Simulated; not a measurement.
# Al4Os: from a guess to a relaxed structure, part 4 of 4

Aim: relax a trial structure of Al4Os and see where it ends.

DFT PBE, scalar-relativistic, plane waves, PAW. Earlier steps stand in the parts before.

## (6) Final relaxation

The end of the coarse run is made exact in the group found at a tolerance of 0.06 Å and reduced to its primitive cell.

Input file input.yaml:

```yaml
crystal:
  lattice:
    - [4.2986643169, 0.0, 0.0]
    - [-2.1493321584, 3.7227525007, 0.0]
    - [0.0, 0.0, 5.3609227609]
  atoms:
    - { symbol: Al, position: [0.3333333333, 0.6666666667, 0.2517549378] }
    - { symbol: Al, position: [0.6666666667, 0.3333333333, 0.2517549378] }
    - { symbol: Al, position: [0.6666666667, 0.3333333333, 0.7482450622] }
    - { symbol: Al, position: [0.3333333333, 0.6666666667, 0.7482450622] }
    - { symbol: Os, position: [0.0, 0.0, 0.5] }
basis:
  ecutwfc: 420
kpoints:
  mp_grid: { grid: [12, 12, 8] }
hamiltonian:
  xc: pbe
scf:
  occupations: { method: gaussian, width: 0.1 }
output:
  forces: true
  stress: true
  eigenvalues: true
  write_density: true
  write_potential: true
  elf: true
  volumetric_format: npy
relax:
  adjacent_minimum: "off"
  f_tol: 0.01
  max_steps: 80
  cell: { stress_tol: 0.05 }
```

Command:

```bash
$ dft run input.yaml --threads 1 --pin off --max-ram 2560MiB --backend cpu --events-out ev --progress --plain --runs-dir out
```

Standard output:

```text
Warning: RAYON_NUM_THREADS=1 ignored (pool sized by the plan → 1); use --threads N
Engine: dft, x86_64-unknown-linux-gnu
Pseudopotentials: kind: paw
Pseudopotential: Al, paw, valence charge 3, recommended cutoff 420 eV (normal), Al.paw
Pseudopotential: Os, paw, valence charge 16, recommended cutoff 420 eV (normal), Os.paw
Functional definition: PBE
  parameter kappa = 0.804
  parameter beta = 0.06672455060314922
  exchange = pbe_x(kappa = kappa, mu = beta*pi^2/3)
  correlation = pbe_c(beta = beta)
Crystal: 5 atoms, lattice volume = 85.790 Å³
Basis set: ecut = 420 eV, 1655 PW (Γ), exchange–correlation on 60×60×72 points (8 copies of the dense FFT grid, shifted against one another)
Bands: 19, of which v1, the nominal top of the filled ones, is band 14 counted from 1 (13 counted from 0)
Symmetry: 24 space group operations
Space group: P6/mmm (ITA 191), of the structure as read, at distance tolerance 4.4e-5 Å
k-points: 95 of 1152
Non-local potential: Al, projectors of the file, l = 0: 2, l = 1: 2, l = 2: 1
Non-local potential: Os, projectors of the file, l = 0: 3, l = 1: 2, l = 2: 2, l = 3: 1
PAW form: soft (Blöchl's): semilocal exchange-correlation on the pseudo side does not see the compensation charge
PAW one-centre angular grid: Al, 110 points (default); XC on 64 Gauss nodes
PAW one-centre angular grid: Os, 590 points (default); XC on 64 Gauss nodes
Initial density: superposition of atomic densities (neutral atoms: chi_scale 0, normalization atom), corrected by the library's trained network
Initial wavefunctions: pseudopotential atomic-orbital guess
Functional: x = pbe(κ = 0.804, μ = 0.2195149727645171), c = pbe(β = 0.06672455060314922)
SCF iter   1: F=—  HF=-13533.587766 eV  |F-HF|=—  |Δ(HF+E_count)|=         —  Δρ=7.58e-3  dr2=5.43e-2  ethr=1.77e-3  ⟨swp⟩=6.6  Hψ=9948  notcnv=0
preconditioner: auto → Kerker (q_TF=auto, 2.264 Å⁻¹)  [metal: Δε(μ)=0.009 eV  Ē_g=5.993 eV  σ=0.100 eV  W_gap=0.05  n_scr=20 (ndim 8)  ℏωp=17.9 eV  f_vac=0.002  D(μ)=2.25/eV (n_scr^D=20)]
SCF iter   2: F=—  HF=-13533.582965 eV  |F-HF|=—  |Δ(HF+E_count)|=   4.80e-3  Δρ=3.97e-3  dr2=1.32e-2  ethr=1.94e-4  ⟨swp⟩=1.0  Hψ=2565  notcnv=0
SCF iter   3: F=—  HF=-13533.582023 eV  |F-HF|=—  |Δ(HF+E_count)|=   9.42e-4  Δρ=5.40e-4  dr2=4.24e-4  ethr=4.71e-5  ⟨swp⟩=2.3  Hψ=2507  notcnv=0
SCF iter   4: F=—  HF=-13533.582153 eV  |F-HF|=—  |Δ(HF+E_count)|=   1.30e-4  Δρ=1.45e-4  dr2=3.94e-5  ethr=1.51e-6  ⟨swp⟩=2.1  Hψ=2580  notcnv=0
SCF iter   5: F=—  HF=-13533.581997 eV  |F-HF|=—  |Δ(HF+E_count)|=   1.56e-4  Δρ=5.34e-5  dr2=6.16e-6  ethr=1.41e-7  ⟨swp⟩=2.0  Hψ=2534  notcnv=0
SCF iter   6: F=—  HF=-13533.581999 eV  |F-HF|=—  |Δ(HF+E_count)|=   2.32e-6  Δρ=1.56e-5  dr2=3.79e-7  ethr=2.20e-8  ⟨swp⟩=2.0  Hψ=2543  notcnv=0
SCF iter   7: F=-13533.582000 eV  HF=-13533.582000 eV  |F-HF|=5.73e-9  |Δ(HF+E_count)|=   9.78e-8  Δρ=3.54e-6  dr2=1.35e-8  ethr=3.57e-10  ⟨swp⟩=10.6  Hψ=12748  notcnv=0
SCF 1 converged in 7 iterations: F = -13533.582000 eV  dr2 = 1.35e-8
relax step   1: F+E_penalty+E_count = -13533.58199960 eV  Δ(F+E_penalty+E_count) = +0.000e0 eV  max|allowed force component| = 2.426e-2 eV/Å  Δτ_max = 0.0000 Å  P = -0.127 GPa  Ω = 85.790 Å³  (7 SCF iters, dr2 threshold 1.00e-7 eV, accepted)
Crystal: 5 atoms, lattice volume = 85.713 Å³
Initial density: handed on by an earlier stage of this run
Initial wavefunctions: those handed on with the density
iter 1 solved again at ethr=4.49e-7 eV; its pass at ethr=3.10e-3 eV (dr2=1.26e-4 eV) is discarded
SCF iter   1: F=—  HF=-13533.582325 eV  |F-HF|=—  |Δ(HF+E_count)|=         —  Δρ=1.80e-4  dr2=1.31e-4  ethr=4.49e-7  ⟨swp⟩=1.9  Hψ=9261  notcnv=0
preconditioner: auto → Kerker (q_TF=auto, 2.264 Å⁻¹)  [metal: Δε(μ)=0.006 eV  Ē_g=5.997 eV  σ=0.100 eV  W_gap=0.03  n_scr=20 (ndim 8)  ℏωp=17.9 eV  f_vac=0.000  D(μ)=2.36/eV (n_scr^D=20)]
SCF iter   2: F=—  HF=-13533.582312 eV  |F-HF|=—  |Δ(HF+E_count)|=   1.31e-5  Δρ=1.10e-4  dr2=5.14e-5  ethr=4.49e-7  ⟨swp⟩=1.0  Hψ=1807  notcnv=0
SCF iter   3: F=—  HF=-13533.582120 eV  |F-HF|=—  |Δ(HF+E_count)|=   1.93e-4  Δρ=1.20e-5  dr2=2.79e-7  ethr=1.84e-7  ⟨swp⟩=2.1  Hψ=2490  notcnv=0
iter 4 did not close the SCF: its close was put off for the readings that it lacked (scf_convergence_deferred on its scf_iter line)
SCF iter   4: F=-13533.582120 eV  HF=-13533.582120 eV  |F-HF|=8.69e-9  |Δ(HF+E_count)|=   1.13e-8  Δρ=5.24e-6  dr2=4.36e-8  ethr=9.97e-10  ⟨swp⟩=2.3  Hψ=2654  notcnv=0
iter 5 did not close the SCF: its close was put off for the readings that it lacked (scf_convergence_deferred on its scf_iter line)
SCF iter   5: F=-13533.582120 eV  HF=-13533.582120 eV  |F-HF|=5.57e-10  |Δ(HF+E_count)|=   2.08e-9  Δρ=1.76e-6  dr2=7.30e-9  ethr=1.56e-10  ⟨swp⟩=2.1  Hψ=2668  notcnv=0
SCF iter   6: F=-13533.582120 eV  HF=-13533.582120 eV  |F-HF|=2.11e-10  |Δ(HF+E_count)|=   1.94e-9  Δρ=5.69e-7  dr2=4.31e-10  ethr=2.61e-11  ⟨swp⟩=5.4  Hψ=9536  notcnv=0
SCF 2 converged in 6 iterations: F = -13533.582120 eV  dr2 = 4.31e-10
relax step   2: F+E_penalty+E_count = -13533.58211974 eV  Δ(F+E_penalty+E_count) = -1.201e-4 eV  max|allowed force component| = 9.396e-3 eV/Å  Δτ_max = 0.0021 Å  P = +0.016 GPa  Ω = 85.713 Å³  energy of the carried Pulay correction = +2.610e-5 eV  (6 SCF iters, dr2 threshold 6.09e-8 eV, accepted)
Initial wavefunctions: pseudopotential atomic-orbital guess (no wavefunctions were taken with the density)
iter 1 solved again at ethr=9.69e-8 eV; its pass at ethr=3.10e-3 eV (dr2=2.71e-5 eV) is discarded
SCF iter   1: F=—  HF=-13533.582267 eV  |F-HF|=—  |Δ(HF+E_count)|=         —  Δρ=3.95e-6  dr2=2.43e-8  ethr=9.69e-8  ⟨swp⟩=3.4  Hψ=14964  notcnv=0
preconditioner: auto → Kerker (q_TF=auto, 2.264 Å⁻¹)  [metal: Δε(μ)=0.007 eV  Ē_g=5.996 eV  σ=0.100 eV  W_gap=0.04  n_scr=20 (ndim 8)  ℏωp=17.9 eV  f_vac=0.000  D(μ)=2.35/eV (n_scr^D=20)]
SCF iter   2: F=—  HF=-13533.582090 eV  |F-HF|=—  |Δ(HF+E_count)|=   1.77e-4  Δρ=2.12e-6  dr2=7.14e-9  ethr=8.66e-11  ⟨swp⟩=3.1  Hψ=3662  notcnv=0
SCF iter   3: F=—  HF=-13533.582090 eV  |F-HF|=—  |Δ(HF+E_count)|=  1.26e-10  Δρ=1.44e-6  dr2=3.17e-9  ethr=2.55e-11  ⟨swp⟩=1.0  Hψ=1805  notcnv=0
iter 4 did not close the SCF: its close was put off for the readings that it lacked (scf_convergence_deferred on its scf_iter line)
SCF iter   4: F=-13533.582090 eV  HF=-13533.582090 eV  |F-HF|=1.64e-11  |Δ(HF+E_count)|=  1.29e-10  Δρ=1.67e-7  dr2=3.41e-11  ethr=1.13e-11  ⟨swp⟩=2.3  Hψ=2404  notcnv=0
iter 5 did not close the SCF: its close was put off for the readings that it lacked (scf_convergence_deferred on its scf_iter line)
SCF iter   5: F=-13533.582090 eV  HF=-13533.582090 eV  |F-HF|=2.55e-11  |Δ(HF+E_count)|=  2.55e-11  Δρ=1.60e-7  dr2=3.99e-11  ethr=1.00e-12  ⟨swp⟩=1.2  Hψ=1840  notcnv=0
SCF iter   6: F=-13533.582090 eV  HF=-13533.582090 eV  |F-HF|=2.18e-11  |Δ(HF+E_count)|=  3.64e-12  Δρ=1.18e-7  dr2=2.47e-11  ethr=1.00e-12  ⟨swp⟩=4.3  Hψ=7440  notcnv=0
SCF 3 converged in 6 iterations: F = -13533.582090 eV  dr2 = 2.47e-11
relax step   3: F+E_penalty+E_count = -13533.58209013 eV  Δ(F+E_penalty+E_count) = +2.961e-5 eV  max|allowed force component| = 9.397e-3 eV/Å  Δτ_max = 0.0000 Å  P = +0.016 GPa  Ω = 85.713 Å³  stress off target by 2.56e-2 GPa  SCF on the basis re-selected at this cell (its energy is not comparable with the rows above)  (6 SCF iters)
basis re-selected at this cell: Δ(F+E_penalty+E_count) = +2.961e-5 eV, ΔP = -0.000 GPa vs the last step (what re-selecting the basis moved, of the pressure what is left beyond the Pulay correction that the steps carried, after the strain that the cell walked since its last selection, with what the two solves' SCF thresholds leave and, on support functions, any second-order correction that the steps lacked; it is no measure of the basis error at this ecutwfc). This SCF's stress stands 2.56e-2 GPa from its target on what of the cell is left free (relax.cell.stress_tol is 5.00e-2 GPa) and its largest allowed force component is 9.40e-3 eV/Å (relax.f_tol is 1.00e-2 eV/Å): within both
SCF converged after 6 iterations
Free energy (F): -13533.582090 eV
Harris-Foulkes:  -13533.582090 eV  (|F-HF|=2.18e-11)
Internal energy: -13533.570321 eV  (E = F + TS)
E sigma→0 (E₀):  -13533.576206 eV
Entropy (-TS):   -0.011769 eV (-2.354 meV/atom)
Fermi energy:    9.453411 eV
--- Per-component energies (eV) ---
  E_band       = -244.503144
  E_kinetic    = 655.059345
  E_local      = -2126.252310  (includes V_loc(G=0)·N_el)
  E_nonlocal   = 40.513953
  E_hartree    = 905.048870
  E_xc         = -424.986301
  E_vxc        = -398.834199  (∫ρ·V_xc dr)
  E_paw        = -10882.087502  (= ΣΔE_a)
  E_vpaw       = -225.087833  (= ΣTr[D̂ρ^β])
  E_aug_tail   = -0.000080  (compensation charges beyond the density's cutoff)
  E_ewald      = -1700.866296
  E_smearing   = -0.011769  (= −TS)
  E_closure    = 0.000000  (closes the sum)
  Σ components = -13533.582090   (vs F -13533.582090, Δ=0.00e0)
--- Forces (eV/Å), atoms counted from 1 ---
  atom   1  Al    -0.00000000     0.00000000    -0.00939652
  atom   2  Al     0.00000000    -0.00000000    -0.00939652
  atom   3  Al     0.00000000    -0.00000000     0.00939652
  atom   4  Al    -0.00000000     0.00000000     0.00939652
  atom   5  Os    -0.00000000    -0.00000000     0.00000000
  max |Σ_I F_I| component: 2.78e-17 eV/Å
--- Stress (GPa, compression-positive) ---
        0.011306      -0.000000       0.000000
        0.000000       0.011306       0.000000
        0.000000       0.000000       0.025614
  P = ⅓ Tr σ = 0.0161 GPa (0.161 kbar)
--- Band table (eV; the first three rows and the last of 95) ---
  k-point 0: bands = ["-75.7638", "-35.2379", "-35.2379", "-35.1565", "-0.9620", "4.1703", "4.3515", "5.7882", "5.7882", "7.6040", "7.6040", "9.1045", "9.4239", "10.9030", "10.9030", "11.2050", "11.2050", "11.7072", "11.7072"]
  k-point 1: bands = ["-75.7638", "-35.2379", "-35.2379", "-35.1565", "-0.8921", "3.1957", "5.3943", "5.8099", "5.8099", "7.5771", "7.5771", "9.1811", "9.4917", "10.7428", "10.7428", "11.0022", "11.0022", "12.1773", "12.1773"]
  k-point 2: bands = ["-75.7638", "-35.2379", "-35.2379", "-35.1565", "-0.6924", "2.2678", "5.8646", "5.8646", "6.4709", "7.5155", "7.5155", "9.4474", "9.6877", "10.1999", "10.1999", "11.2579", "11.2579", "11.9191", "12.7264"]
  k-point 94: bands = ["-75.7637", "-35.2407", "-35.2407", "-35.1560", "2.9444", "2.9444", "3.4796", "3.4796", "4.5642", "6.5234", "8.3745", "8.3745", "8.4824", "8.4957", "8.4957", "13.1369", "13.1369", "14.0636", "14.8267"]
--- Relaxed structure (2 steps of the walk, 2 accepted, 1 SCFs on fresh bases) ---
  F+E_penalty+E_count = -13533.58209013 eV   max|allowed force component| = 9.397e-3 eV/Å   (the final SCF, on the basis selected at the relaxed cell)
  cell:  # Å, volume = 85.7130 Å³
    - [4.296933918004245, -2.885573959051046e-11, 0.0]
    - [-2.1484669589771324, 3.721253931389104, 0.0]
    - [0.0, 0.0, 5.360416864642303]
  atoms:
    - { symbol: Al, position: [0.33333333333333326, 0.6666666666666666, 0.2521440086683376] }
    - { symbol: Al, position: [0.6666666666666665, 0.33333333333333337, 0.2521440086683376] }
    - { symbol: Al, position: [0.6666666666666665, 0.33333333333333337, 0.7478559913316623] }
    - { symbol: Al, position: [0.33333333333333326, 0.6666666666666666, 0.7478559913316623] }
    - { symbol: Os, position: [-1.3302719149896948e-35, -1.4657975538346595e-35, 0.5] }
```

It took 36 s on 1 thread of Intel Xeon at 2.70GHz, shared host; peak memory 0.47 GiB.

Relaxation path:

```
step  E - E(step 1) (eV/cell)  largest force component (eV/Å)  pressure (GPa)  volume (Å³)
   1                   0.0000                          0.0243           -0.13        85.79
   2                  -0.0001                          0.0094            0.02        85.71
   3                  -0.0001                          0.0094            0.02        85.71
```

Step 1 is the start. Step 3 repeats the geometry before it on a plane-wave basis chosen anew for that cell, so its energy need not be comparable with the rows above.

|  | before | after | change |
| --- | --- | --- | --- |
| a (Å) | 4.299 | 4.297 | 0.0 % |
| b (Å) | 4.299 | 4.297 | 0.0 % |
| c (Å) | 5.361 | 5.360 | 0.0 % |
| volume (Å³/atom) | 17.16 | 17.14 | -0.1 % |
| shortest distance (Å) | 2.482 | 2.481 | 0.0 % |
| space group (0.01 Å) | P6/mmm | P6/mmm | same |

Forces and stress were held to the start's 24 operations: a distortion of lower symmetry was not tested.

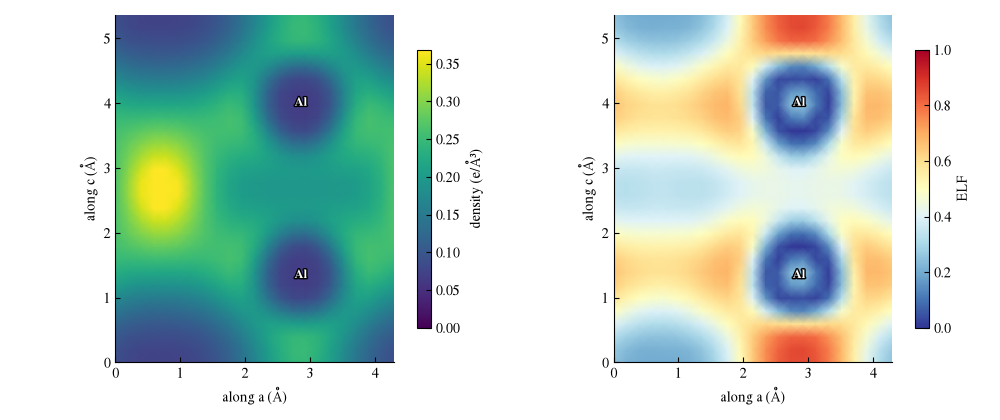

Density (left) and ELF (right) in a lattice plane of the grid's cell (edges 4.30 and 5.36 Å, at 0.333 of the third edge), which holds Al. Only atoms in the plane are labelled. Both are smooth fields of the valence electrons: close to the nuclei they are not physical.

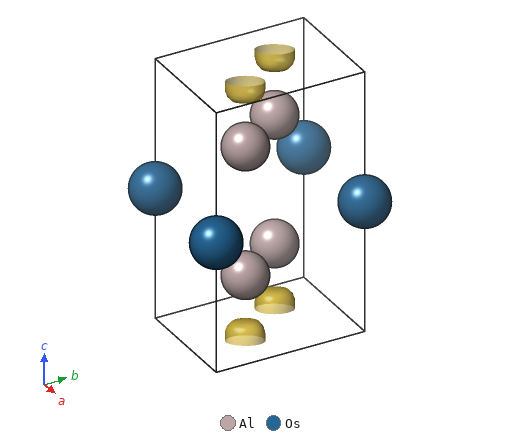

Surface of ELF = 0.80, drawn in one cell.

Outside the cores ELF peaks at 0.86 on the Al–Al line, 1.2 Å from Al.

## (7) The same system, input altered

Input file input.yaml:

```yaml
crystal:
  lattice:
    - [4.296933918, 0.0, 0.0]
    - [-2.148466959, 3.7212539314, 0.0]
    - [0.0, 0.0, 5.3604168646]
  atoms:
    - { symbol: Al, position: [0.3333333333, 0.6666666667, 0.2521440087] }
    - { symbol: Al, position: [0.6666666667, 0.3333333333, 0.2521440087] }
    - { symbol: Al, position: [0.6666666667, 0.3333333333, 0.7478559913] }
    - { symbol: Al, position: [0.3333333333, 0.6666666667, 0.7478559913] }
    - { symbol: Os, position: [0.0, 0.0, 0.5] }
basis:
  ecutwfc: 420
kpoints:
  mp_grid: { grid: [12, 12, 8] }
hamiltonian:
  xc: pbe
scf:
  occupations: { method: gaussian, width: 0.1 }
  max_iter: 75
output:
  forces: true
  eigenvalues: true
  stress: true
magnetization:
  spin_polarized: true
  initial_magnetization: 1
```

Command:

```bash
$ dft run input.yaml --threads 1 --pin off --max-ram 2560MiB --backend cpu --events-out ev --progress --plain --runs-dir out
```

Standard output, shortened:

```text
Warning: RAYON_NUM_THREADS=1 ignored (pool sized by the plan → 1); use --threads N
[...]
Pseudopotentials: kind: paw
Pseudopotential: Al, paw, valence charge 3, recommended cutoff 420 eV (normal), Al.paw
Pseudopotential: Os, paw, valence charge 16, recommended cutoff 420 eV (normal), Os.paw
Functional definition: PBE
[...]
Crystal: 5 atoms, lattice volume = 85.713 Å³
Basis set: ecut = 420 eV, 1655 PW (Γ), exchange–correlation on 60×60×72 points (8 copies of the dense FFT grid, shifted against one another)
[...]
WARN: the starting moments were not kept: the SCF closed with an absolute magnetisation of 2.9e-6 μB, where they sum to 1 μB in size (5 sites). That is at most 0.1 of that sum. Measured as dr2_m measures the in/out step, that magnetisation stands 6.8e-13 eV from none, at or under the [...]
  atom   3  Al     0.00000000     0.00000000     0.00939319
  atom   4  Al     0.00000000    -0.00000000     0.00939319
  atom   5  Os     0.00000000     0.00000000     0.00000000
[...]
--- Stress (GPa, compression-positive) ---
        0.011299       0.000000       0.000000
        0.000000       0.011299       0.000000
        0.000000       0.000000       0.025619
  P = ⅓ Tr σ = 0.0161 GPa (0.161 kbar)
--- Band table (eV; the first three rows and the last of 190) ---
  k-point 0 ↑: bands = ["-75.7638", "-35.2379", "-35.2379", "-35.1565", "-0.9620", "4.1703", "4.3515", "5.7882", "5.7882", "7.6040", "7.6040", "9.1045", "9.4239", "10.9030", "10.9030", "11.2050", "11.2050", "11.7072", "11.7072", "12.6429"]
[...]
```

Run time: 29 s. Hardware: 1 thread of Intel Xeon at 2.70GHz, shared host; peak memory 0.55 GiB.

## (8) Checking the result

The program finished normally, with warnings (seeded moment not kept). Its log warns: «the starting moments were not kept: the SCF closed with an absolute magnetisation of 2.9e-6 μB, where they sum to 1 μB in size (5 sites) ...»

Look at the input: magnetization.spin_polarized is true; magnetization.initial_magnetization is 1. The risk: unrealistic starting moment. The run ends with a total moment of 0.00 μB. No harm here: the energy lies within 1 meV an atom of the sound run's.

To undo it: delete magnetization.spin_polarized and magnetization.initial_magnetization (the default then holds).

| run | ending | energy change | pressure (GPa) | gap (eV) | force (eV/Å) | cycles | time |
| --- | --- | --- | --- | --- | --- | --- | --- |
| step 6 | converged | 0 | 0.0 | 0.00 | 0.01 | - | 36 s |
| altered | converged | 0.0 meV/atom | 0.0 | 0.00 | 0.01 | 12 | 29 s |

With the changed spin polarisation the energy stays within 0.5 meV/atom: no moment survives, so both runs end on the same non-magnetic state.

## (9) Outcome

The summary covers parts 1 to 4. Changes of volume or cell count from the first structure of part 1.

```
                              quantity                                                                       value
symmetry at the end (tolerance 0.05 Å)                                                space group P6/mmm (No. 191)
                     conventional cell  a = 4.297 Å, b = 4.297 Å, c = 5.360 Å, α = 90.00°, β = 90.00°, γ = 120.00°
                                volume                                                               17.14 Å³/atom
              energy over the elements                                                               +0.20 eV/atom
                       gap on the mesh                                                                none (metal)
```

In words: The space group P6/mmm (No. 191) is kept, and the volume per atom grows by 12.2 % from the first guess. The formation energy is positive, so the separate elements lie lower. No finished test with a distortion of lower symmetry is shown, so the end may be a saddle point. The runs treat Os without spin-orbit coupling. Other magnetic orders were not searched.
